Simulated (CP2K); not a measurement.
**C2H7Si (SMILES C[SiH]C) at AM1**

Aim: the energy change on altering one bond length of C2H7Si at AM1, from 2 runs. 

The calculation is run with CP2K 2026.2.

1 further run of the same task is left out (set aside as unsound or not needed). Runs told in other sessions of the task aren't counted.

### Step 1. The molecule

C2H7Si: 10 atoms, total charge 0, spin state doublet. As SMILES, `C[SiH]C`. Geometry: relaxed at PBE0-D4/def2-TZVP.

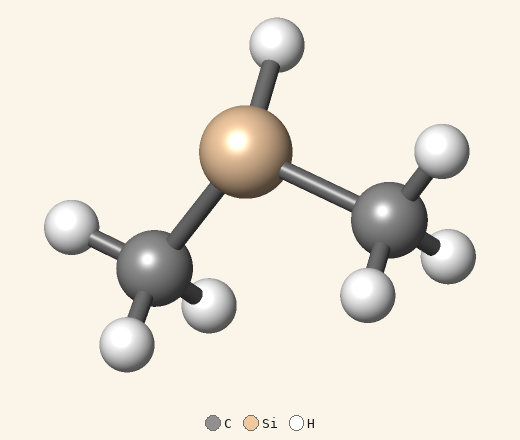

Viewed from a chosen angle; carbon grey, silicon light orange, hydrogen white.

### Step 2. The energy at AM1

mol.inp

```
&FORCE_EVAL
   METHOD Quickstep
   &DFT
      MULTIPLICITY 2
      SPIN_POLARIZED T
      &QS
         METHOD AM1
         EPS_DEFAULT 1.0E-10
         &SE
            &COULOMB
               CUTOFF [angstrom] 50
               RC_RANGE [angstrom] 0
            &END COULOMB
            &EXCHANGE
               CUTOFF [angstrom] 50
               RC_RANGE [angstrom] 0
            &END EXCHANGE
         &END SE
      &END QS
      &POISSON
         PERIODIC NONE
         POISSON_SOLVER ANALYTIC
      &END POISSON
      &SCF
         SCF_GUESS ATOMIC
         EPS_SCF 1.0E-07
         MAX_SCF 100
         ADDED_MOS 4
         &DIAGONALIZATION
            ALGORITHM STANDARD
         &END DIAGONALIZATION
         &MIXING
            METHOD DIRECT_P_MIXING
            ALPHA 0.4
         &END MIXING
      &END SCF
      &PRINT
         &MOMENTS
            PERIODIC F
            REFERENCE COM
            MAX_MOMENT 1
         &END MOMENTS
         &MO ON
            ENERGIES T
            OCCUPATION_NUMBERS T
            NDIGITS 6
            &EACH
               QS_SCF 0
            &END EACH
            ADD_LAST NUMERIC
         &END MO
         &HIRSHFELD OFF
         &END HIRSHFELD
      &END PRINT
   &END DFT
   &SUBSYS
      &CELL
         ABC 15.6 15.4 15.4
         PERIODIC NONE
      &END CELL
      &COORD
         C      6.830200     8.498850     6.667400
         Si     8.475000     8.446250     7.569900
         C      8.640500     6.906550     8.630400
         H      6.721800     7.626150     6.014600
         H      6.750100     9.395150     6.049100
         H      5.996400     8.497750     7.373200
         H      9.602600     8.521850     6.591400
         H      7.852000     6.864850     9.385400
         H      9.603600     6.885250     9.144200
         H      8.565800     6.004850     8.013200
      &END COORD
   &END SUBSYS
&END FORCE_EVAL

&GLOBAL
   PROJECT mol
   RUN_TYPE ENERGY
   PRINT_LEVEL MEDIUM
&END GLOBAL
```

Started as:

```sh
$ OMP_NUM_THREADS=1 cp2k.psmp -i mol.inp -o mol.out
```

The log of the run:

```text
CP2K| version string:                                       CP2K version 2026.2
[...]
 GLOBAL| Method name                                                        CP2K
[...]
 GLOBAL| Run type                                                         ENERGY
[...]
                             - Atoms:                                         10
[...]
                             - Spherical basis functions:                     19
[...]
 Number of electrons:                                                         10
[...]
     1 P_Mix/Diag. 0.40E+00    0.0     0.37943399       -10.8934996349 -1.09E+01
[...]
    23 DIIS/Diag.  0.63E-07    0.0     0.00000007       -16.0237998126 -7.46E-14
  *** SCF run converged in    23 steps ***
  Core-core repulsion energy [eV]:                            902.67314079126822
  Core Hamiltonian energy [eV]:                              -650.54203936611066
  Two-electron integral energy [eV]:                        -1376.32173793208381
  Electronic energy [eV]:                                   -1338.70290833215245
  Total energy [eV]:                                         -436.02976754088434
  Atomic reference energy [eV]:                               435.74503091929307
  Heat of formation [kcal/mol]:                                -6.56618300193632
[...]
 SE_DIPOLE| Moment [Debye]          0.22606817      -0.07067821      -0.26569906
 SE_DIPOLE| Derivative [a.u.]       0.00000000       0.00000000       0.00000000
 ENERGY| Total FORCE_EVAL ( QS ) energy [hartree]            -16.023799812585700
[...]
```

Wall time 0.3 s (1 thread of Arm Neoverse V1, shared host).

### Step 3. The distorted shape at the same level

mol.inp

```
&GLOBAL
   PROJECT mol
   RUN_TYPE ENERGY
   PRINT_LEVEL MEDIUM
&END

&FORCE_EVAL
   METHOD QUICKSTEP
   &DFT
      MULTIPLICITY 2
      SPIN_POLARIZED T
      # Quickstep
      &QS
         METHOD AM1
         EPS_DEFAULT 1.0E-10
         &SE
            &COULOMB
               CUTOFF [angstrom] 50
               RC_RANGE [angstrom] 0
            &END
            &EXCHANGE
               CUTOFF [angstrom] 50
               RC_RANGE [angstrom] 0
            &END
         &END
      &END
      &POISSON
         PERIODIC NONE
         POISSON_SOLVER ANALYTIC
      &END
      # self-consistent field
      &SCF
         SCF_GUESS ATOMIC
         EPS_SCF 1.0E-07
         MAX_SCF 100
         ADDED_MOS 4
         &DIAGONALIZATION
            ALGORITHM STANDARD
         &END
         &MIXING
            METHOD DIRECT_P_MIXING
            ALPHA 0.4
         &END
      &END
      &PRINT
         &MOMENTS
            PERIODIC F
            REFERENCE COM
            MAX_MOMENT 1
         &END
         &MO ON
            ENERGIES T
            OCCUPATION_NUMBERS T
            NDIGITS 6
            &EACH
               QS_SCF 0
            &END
            ADD_LAST NUMERIC
         &END
         &HIRSHFELD OFF
         &END
      &END
   &END
   &SUBSYS
      # box in angstrom
      &CELL
         ABC 16.1 15.4 15.4
         PERIODIC NONE
      &END
      &COORD
         C      6.839419     8.498850     6.659546
         Si     8.484218     8.446250     7.562046
         C      8.649718     6.906550     8.622546
         H      6.731019     7.626150     6.006746
         H      6.759319     9.395150     6.041246
         H      6.005619     8.497750     7.365346
         H      9.611819     8.521850     6.583547
         H      7.861219     6.864850     9.377547
         H     10.094382     6.874600     9.393254
         H      8.575018     6.004850     8.005346
      &END
   &END
&END
```

Started as:

```sh
$ OMP_NUM_THREADS=1 cp2k.psmp -i mol.inp > mol.out 2>&1
```

The log of the run:

```text
CP2K| version string:                                       CP2K version 2026.2
[...]
 GLOBAL| Method name                                                        CP2K
[...]
 GLOBAL| Run type                                                         ENERGY
[...]
                             - Atoms:                                         10
[...]
                             - Spherical basis functions:                     19
[...]
 Number of electrons:                                                         10
[...]
     1 P_Mix/Diag. 0.40E+00    0.0     0.39043081       -11.0204223954 -1.10E+01
[...]
    35 DIIS/Diag.  0.63E-07    0.0     0.00000008       -15.9398602150 -1.07E-13
  *** SCF run converged in    35 steps ***
  Core-core repulsion energy [eV]:                            884.44006309920917
  Core Hamiltonian energy [eV]:                              -645.92656260721083
  Two-electron integral energy [eV]:                        -1344.51831084696460
  Electronic energy [eV]:                                   -1318.18571803069312
  Total energy [eV]:                                         -433.74565493148401
  Atomic reference energy [eV]:                               435.74503091929307
  Heat of formation [kcal/mol]:                                46.10670925384708
[...]
 SE_DIPOLE| Moment [Debye]          0.21421816      -0.06811069      -0.27545200
 SE_DIPOLE| Derivative [a.u.]       0.00000000       0.00000000       0.00000000
 ENERGY| Total FORCE_EVAL ( QS ) energy [hartree]            -15.939860215046636
[...]
```

It took 0.34 s on 1 thread of Arm Neoverse V1, shared host.

### Step 4. Outcome

Level: AM1.

| quantity | value |
| --- | --- |
| first shape: total energy | -16.02380 Eh |
| first shape: dipole moment | 0.36 D |
| first shape: HOMO energy (highest over α and β) | -8.60 eV |
| first shape: LUMO energy (lowest over α and β) | -0.53 eV |
| first shape: heat of formation | -6.6 kcal/mol |
| distorted shape: total energy | -15.93986 Eh |
| distorted shape: dipole moment | 0.36 D |
| distorted shape: HOMO energy (highest over α and β) | -8.57 eV |
| distorted shape: LUMO energy (lowest over α and β) | -0.53 eV |
| distorted shape: heat of formation | 46.1 kcal/mol |
| energy change with the C3–H9 bond stretched from 1.092 to 1.638 Å | 2.284 eV |

In words: With the C3–H9 bond stretched from 1.092 to 1.638 Å the energy rises by 2.28 eV (53 kcal/mol). The first shape isn't relaxed at this level, so the change isn't measured from a minimum.
